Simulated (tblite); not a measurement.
# Frequency calculation of CH₅OSn

The run: frequency calculation of CH₅OSn, multiplicity 2, SMILES [CH3][SnH2][O]. Method and program: GFN2-xTB, U-SCC (tblite 0.8.0).

The geometry was optimised with GFN2-xTB.

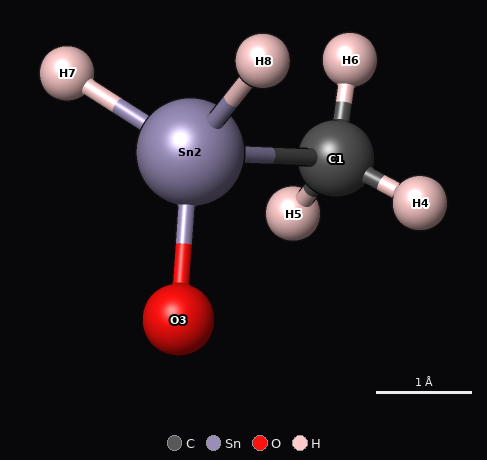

Figure 1. The structure as given in the input (ball-and-stick view, seen at a tilt; atoms are numbered from 1 in the order of the input). Sticks mark near contacts. Bond lengths as drawn: C–H 1.08 Å, C–Sn 2.30 Å, H–Sn 1.68 Å and O–Sn 1.79 Å.

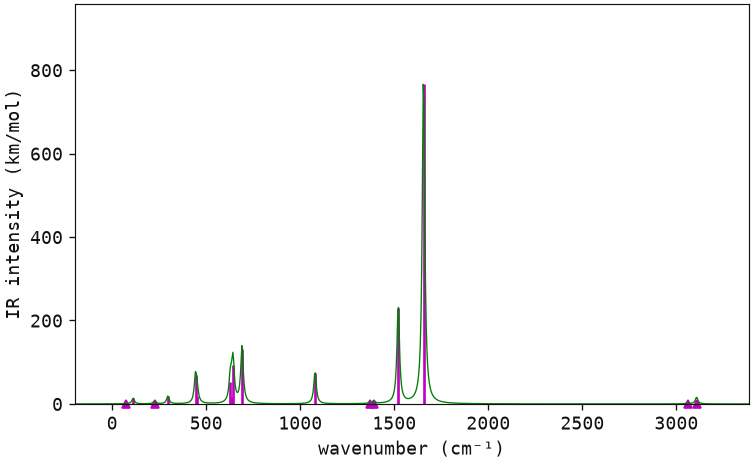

Figure 2. Harmonic infrared spectrum, unscaled: sticks (degenerate modes added up, dark ones marked on the axis) with a Lorentzian envelope of 16 cm⁻¹ full width, scaled to the tallest stick. 18 modes from 75 to 3109 cm⁻¹, none imaginary. The strongest line is at 1655 cm⁻¹ (766 km/mol).

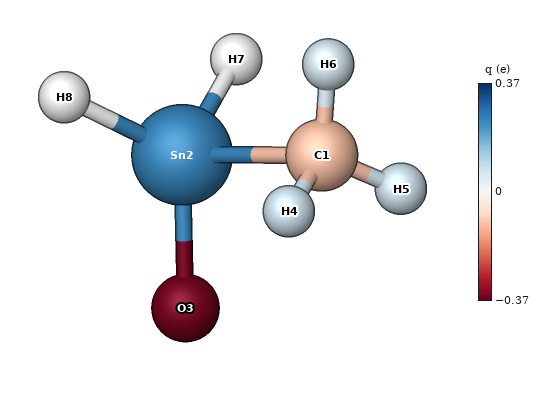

Figure 3. Mulliken charges, as the colour of each atom (ball-and-stick view, seen at a tilt; atoms are numbered from 1 in the order of the input). By element: C −0.11, Sn +0.24, O −0.35 and H 0.00 to +0.07 e.

These pictures come from the run below.

## Input file (script.py)
```python
# GFN2-xTB harmonic vibrations
import json
import numpy as np
from tblite.interface import Calculator
from tblite.interface import symbols_to_numbers
from ase.data import atomic_masses

symbols = list(map(str, np.loadtxt("geom.xyz", skiprows=2, usecols=0, dtype=str, ndmin=1)))
numbers = np.array(symbols_to_numbers(symbols))
positions = np.loadtxt("geom.xyz", skiprows=2, usecols=(1, 2, 3), ndmin=2) / 0.52917721

calc = Calculator("GFN2-xTB", numbers, positions, charge=0, uhf=1)
calc.set("verbosity", 0)
calc.set("accuracy", 0.01)
calc.add("spin-polarization", 1.0)
sp = calc.singlepoint()
h = 0.005  # bohr
n = positions.size
H, D = np.zeros((n, n)), np.zeros((n, 3))
for a in range(n):
    g, d = [], []
    for sign in (1, -1):
        x = positions.ravel().copy()
        x[a] += sign * h
        calc.update(x.reshape(-1, 3))
        y = calc.singlepoint()
        g.append(y.get('gradient').ravel())
        d.append(y.get('dipole'))
    H[a], D[a] = (g[0] - g[1]) / (2 * h), (d[0] - d[1]) / (2 * h)
mass = np.repeat(atomic_masses[numbers], 3)
H = (H + H.T) / 2 / np.sqrt(np.outer(mass, mass))
# project out translations and rotations
com = positions - atomic_masses[numbers] @ positions / atomic_masses[numbers].sum()
T = [np.tile(v, len(numbers)) for v in np.eye(3)] + [np.cross(com, v).ravel() for v in np.eye(3)]
U, sv, _ = np.linalg.svd((np.array(T) * np.sqrt(mass)).T)
Q = U[:, (sv > 1e-3 * sv.max()).sum():]
w, V = np.linalg.eigh(Q.T @ H @ Q)
freq = np.sign(w) * np.sqrt(np.abs(w)) * 5140.487
inten = (((Q @ V).T / np.sqrt(mass)) @ D) ** 2
inten = inten.sum(axis=1) * 974.88
print(f"E = {sp.get('energy'):.8f} Eh, max gradient {np.abs(sp.get('gradient')).max():.2e} Eh/bohr")
print("mode   frequency/cm^-1   IR/(km/mol)")
for i, (v, s) in enumerate(zip(freq, inten), 1):
    print(f"{i:4d} {v:14.2f} {s:14.3f}")
zpe = freq[freq > 0].sum() / 2 / 219474.63
print(f"imaginary modes: {(freq < -10).sum()}, zero-point energy {zpe:.6f} Eh = {zpe * 627.5095:.4f} kcal/mol")
out = {k: np.asarray(sp.get(k)).tolist() for k in ("energy", "gradient", "charges", "dipole", "orbital-energies", "orbital-occupations")}
out.update(symbols=symbols, positions=(positions * 0.529177210903).tolist(), frequencies=freq.tolist(), intensities=inten.tolist(), zpe=zpe)
json.dump(out, open("results.json", "w"))
```

## File geom.xyz
```
8

C     -0.929478     0.676745    -0.194332
Sn     0.903493    -0.660105     0.186914
O      0.649485    -1.793601    -1.171152
H     -0.797032     1.098335    -1.177947
H     -1.792377     0.032877    -0.134776
H     -0.886763     1.410274     0.595661
H      0.665418    -1.192959     1.766656
H      2.187253     0.428435     0.128976
```

Command:
```bash
python script.py
```

## What the program printed
```
E = -10.71899212 Eh, max gradient 2.42e-05 Eh/bohr
mode   frequency/cm^-1   IR/(km/mol)
   1          75.33          0.820
   2         111.36         13.115
   3         225.60          6.669
   4         295.73         17.904
   5         443.33         69.077
   6         452.99         19.212
   7         627.67         53.262
   8         635.38         17.664
   9         642.47         93.290
  10         690.00        132.389
  11        1078.28         74.567
  12        1368.07          2.047
  13        1390.37          5.952
  14        1520.63        230.099
  15        1655.12        766.258
  16        3059.25          3.279
  17        3106.09          9.927
  18        3108.52          5.887
imaginary modes: 0, zero-point energy 0.046671 Eh = 29.2865 kcal/mol
```

## Key numbers

| quantity | value |
| --- | --- |
| outcome | converged |
| total energy | −10.718992 hartree |
| basis functions | 22 |
| largest force | 0.002 eV/Å |
| zero-point energy | 0.046671 hartree |
| dipole moment | 4.48 D |
| wavenumbers, lowest and highest | 75 and 3109 cm⁻¹ |
| hardware | 1 thread of Intel Xeon @ 2.70GHz, 189 GiB of memory available, shared host |
| wall time | 0.74 s |
| peak memory | 0.067 GiB |
